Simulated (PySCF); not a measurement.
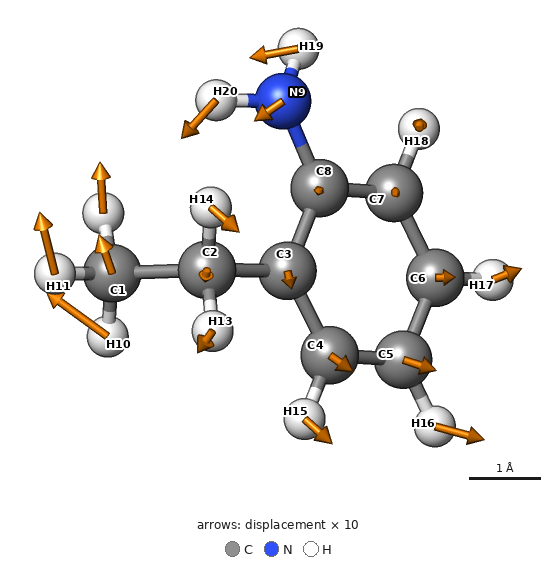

This is a relaxation of C8H11N. The starting structure is drawn; orange arrows show the displacements, magnified 10 times. The two geometries are superimposed by the best rigid fit.

Style: ball-and-stick. Shown from a free direction.

The start comes from GFN2-xTB.

Method: PBE0-D3(BJ)/def2-SVP geometry optimisation, gas phase (PySCF 2.14.0, density-fitted response routines). 

> Which element moves most?

Hydrogen: up to 0.11 Å, against 0.06 Å for carbon.

> Describe the change and its energy.

The largest move after the best rigid fit is that of an H atom, 0.11 Å. Largest moves by element: H 0.11 Å, C 0.06 Å, N 0.05 Å. Some distances before and after: C–H 1.080 → 1.093 Å, C–C 1.403 → 1.414 Å, C–C 1.386 → 1.396 Å. Bond angles that change, for instance: C–C–C 111.4° → 113.5°. Over 5 geometry steps the energy falls by 0.054 eV. Largest force component: 0.54 eV/Å at the start, 0.022 eV/Å at the end. The run took roughly 2.4 core-minutes on a shared host.
